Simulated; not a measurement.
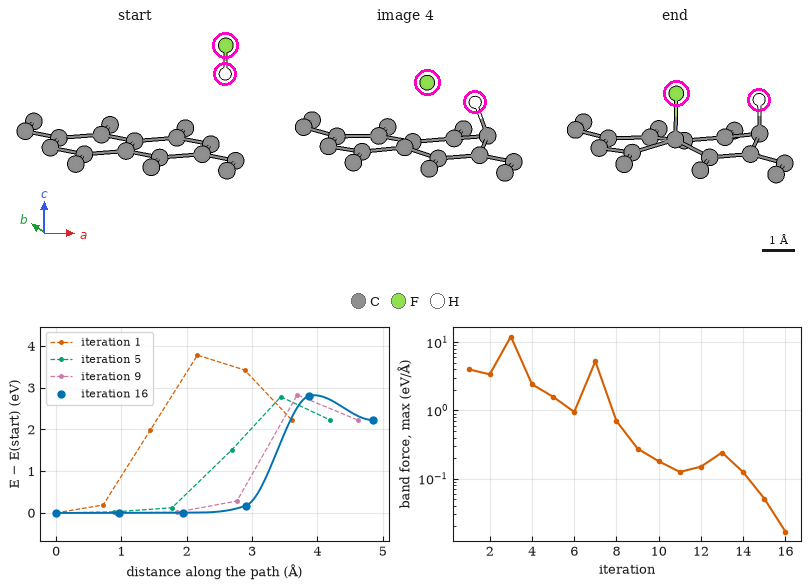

A search for the minimum-energy path of HF on graphene monolayer (20 atoms in the cell) by the nudged elastic band. Images are numbered from 0 (start) to 5 (end). The plot follows the band through its iterations. Style: ball-and-stick. Shown: the simulation cell, with the vacuum cut short (origin moved), slightly off an axis. The atoms that move most are ringed. Bonds to atoms that aren't drawn are left out.

Computed with DFT PBE, scalar-relativistic, plane waves, PAW. Run with plane-wave cutoff 420 eV; k-point mesh 2 × 2 × 1; Gaussian smearing 0.02 eV; 4 movable images; no climbing image; force threshold 0.05 eV/Å; iteration limit 50.

Question: Judge this run.

Answer: The run is converged, with reservations. The band converged in 16 iterations. The largest component of the band force went from 4 to 0.017 eV/Å. No image climbed, so unless symmetry puts the highest image on the saddle point, the true maximum along this path can be higher. The first iteration put the highest image at 3.78 eV. The energy climbs by 2.81 eV to image 4 and then falls by 0.58 eV, so the end point sits at +2.23 eV.

Limits of the set-up: the periodic images lie only 7.4 Å apart, so the values are limited by the cell's size.

Timing: the PBE path search behind this (20 atoms in its input) needed 4.3 min of wall time on one thread of Intel Xeon 6975P-C (Granite Rapids), with a peak memory of 0.99 GiB. Command: `dft run input.yaml --threads 1 --pin off --max-ram 3072MiB --backend cpu --events-out ev --progress --plain --runs-dir out`. The host was shared with other jobs. The program was a development build.
